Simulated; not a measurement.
C₂H₅Al: several calculations on one system

Part 1: Relaxation

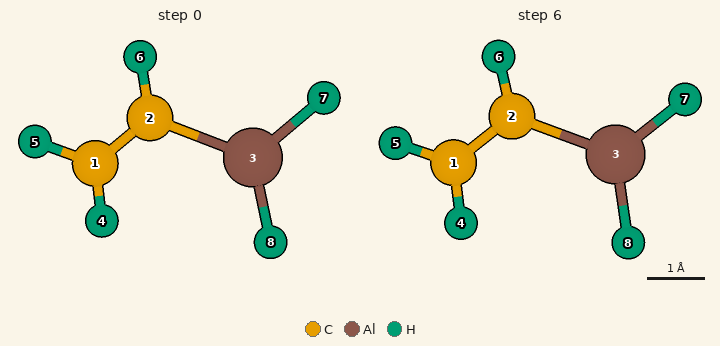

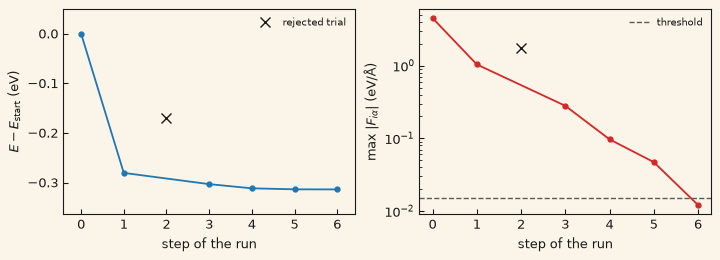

First and last geometry of a relaxation of C2H5Al, with the history of the run. A ball-and-stick model, seen face on.

The run was meant to prepare an end point of a later path (torsion) calculation, from a guessed geometry; whether the relaxed structure still is that end point isn't judged here.

These are results of an electronic-structure code, RHF/cc-pVDZ, not measurements.

Input
```yaml
crystal:
  periodic: [false, false, false]
  atoms:
    - { symbol: C, position_ang: [-1.0345, 0.8171, -0.3482] }
    - { symbol: C, position_ang: [0.1387, 0.6499, 0.1201] }
    - { symbol: Al, position_ang: [0.8671, -1.1635, 0.2428] }
    - { symbol: H, position_ang: [-1.6284, 0.0455, -0.696] }
    - { symbol: H, position_ang: [-1.4733, 1.8645, -0.4414] }
    - { symbol: H, position_ang: [0.7464, 1.5084, 0.447] }
    - { symbol: H, position_ang: [2.3989, -1.3722, 0.8425] }
    - { symbol: H, position_ang: [0.0771, -2.4069, -0.2226] }
basis:
  gaussian: { orbitals: cc-pVDZ }
hamiltonian:
  xc: hf
relax:
  f_tol: 0.015
  max_steps: 40
output:
  orbitals: {}
```

Launched with:
```bash
dft run input.yaml --threads 1 --pin off --max-ram 2048MiB --backend cpu --events-out ev --progress --plain --runs-dir out
```

Read the history and describe the run.

Answer. It converged. Al3 moves most after the best rigid fit: 0.071 Å. Largest moves by element: Al 0.071 Å, C 0.046 Å, H 0.043 Å. Among the contacts that change: Al3–H7 1.658 → 1.588 Å, C1–C2 1.274 → 1.336 Å, C1–H4 1.034 → 1.087 Å, C1–H5 1.139 → 1.088 Å. Among the angles between lasting bonds that change: C1–C2–H6 121.0° → 116.3°, C2–Al3–H8 122.4° → 118.1°, Al3–C2–H6 119.9° → 122.5°. After 5 accepted moves (6 points after the start) the energy has fallen by 0.314 eV. The largest force component goes from 4.5 to 0.012 eV/Å. The line search rejected the trial step at point 2 of the run, counted from 0. The run took 8.2 s on 1 thread of Arm Neoverse V1 (shared host), peak memory 0.11 GiB.

Part 2: Relaxation

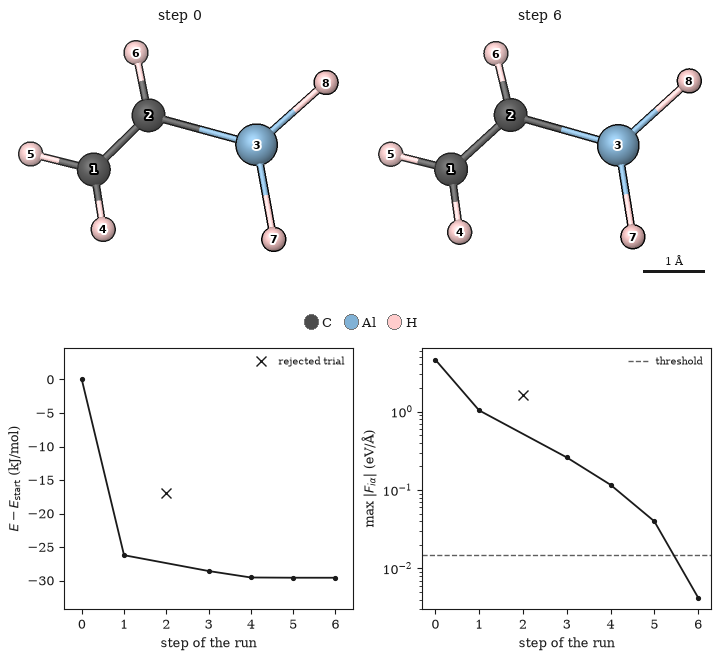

First and last geometry of a relaxation of C$_{2}$H$_{5}$Al, with the history of the run. Style: ball-and-stick. Shown at a tilt.

The run was meant to prepare an end point of a later path (torsion) calculation, from a guessed geometry; whether the relaxed structure still is that end point isn't judged here.

Computed with an electronic-structure code, RHF/cc-pVDZ.

Input file:
```yaml
crystal:
  periodic: [false, false, false]
  atoms:
    - { symbol: C, position_ang: [-1.0345, 0.8171, -0.3482] }
    - { symbol: C, position_ang: [0.1387, 0.6499, 0.1201] }
    - { symbol: Al, position_ang: [0.8671, -1.1635, 0.2428] }
    - { symbol: H, position_ang: [-1.6284, 0.0455, -0.696] }
    - { symbol: H, position_ang: [-1.4733, 1.8645, -0.4414] }
    - { symbol: H, position_ang: [0.7464, 1.5084, 0.447] }
    - { symbol: H, position_ang: [-0.06899, -2.43786, -0.25655] }
    - { symbol: H, position_ang: [2.27349, -1.45465, 0.81203] }
basis:
  gaussian: { orbitals: cc-pVDZ }
hamiltonian:
  xc: hf
relax:
  f_tol: 0.015
  max_steps: 40
```

Command:
```bash
dft run input.yaml --threads 1 --pin off --max-ram 2048MiB --backend cpu --events-out ev --progress --plain --runs-dir out
```

Question: Did the run converge, and what did it change?

Answer: It converged. Over 5 accepted moves (6 points after the start) the energy falls by 29.6 kJ/mol. The largest force component goes from 4.6 to 0.0043 eV/Å. The line search rejected the trial step at point 2 of the run, counted from 0. The atom that moves furthest after the best rigid fit is H4 (0.075 Å). By element the largest moves are H 0.075 Å, C 0.051 Å, Al 0.035 Å. Near-neighbour distances that change, for instance: Al3–H7 1.658 → 1.588 Å, C1–C2 1.274 → 1.336 Å, C1–H4 1.034 → 1.087 Å, C1–H5 1.139 → 1.087 Å. Among the angles between lasting bonds that change: C1–C2–H6 121.0° → 116.3°, Al3–C2–H6 119.9° → 122.6°, C2–C1–H5 120.3° → 122.8°. The run took 8.2 s on 1 thread of Arm Neoverse V1, on a shared host, peak memory 0.11 GiB.

```tsv
step	E − E(0), kJ/mol	largest force component, eV/Å	note
0	0.00	4.6130	
1	-26.22	1.0396	
2	-16.92	1.6449	rejected
3	-28.58	0.2613	
4	-29.54	0.1168	
5	-29.58	0.0400	
6	-29.58	0.0043
```

Part 3: Path

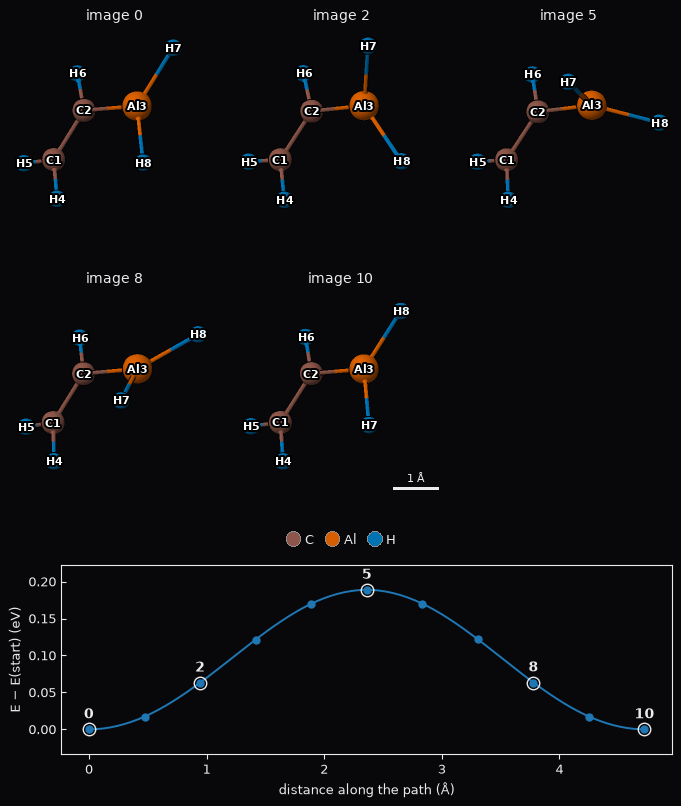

A nudged-elastic-band calculation for C2H5Al. Images are numbered from 0 (start) to 10 (end). A ball-and-stick model, seen from a free direction.

These are results of RHF/cc-pVDZ, not measurements. Run with 9 movable images; climbing image; force threshold 0.05 eV/Å; iteration limit 60; starting path through a guess of the saddle point.

Q: What happens along the path, and what is the barrier?

A: The motion is a rotation about the C2–Al3 bond by about 180°. No bond forms or breaks between the ends. Bond angles that change up to the highest image, for instance: C1–C2–Al3 121.2° → 124.5°, Al3–C2–H6 122.5° → 120.1°. The two ends have the same energy, and the highest point, image 5, lies 0.189 eV above the start. The band converged in 9 iterations. The largest component of the band force went from 34 to 0.017 eV/Å. The climbing image converged on the top of the path. Its vibrational analysis gives one imaginary mode (202i cm⁻¹), as a transition state must have.
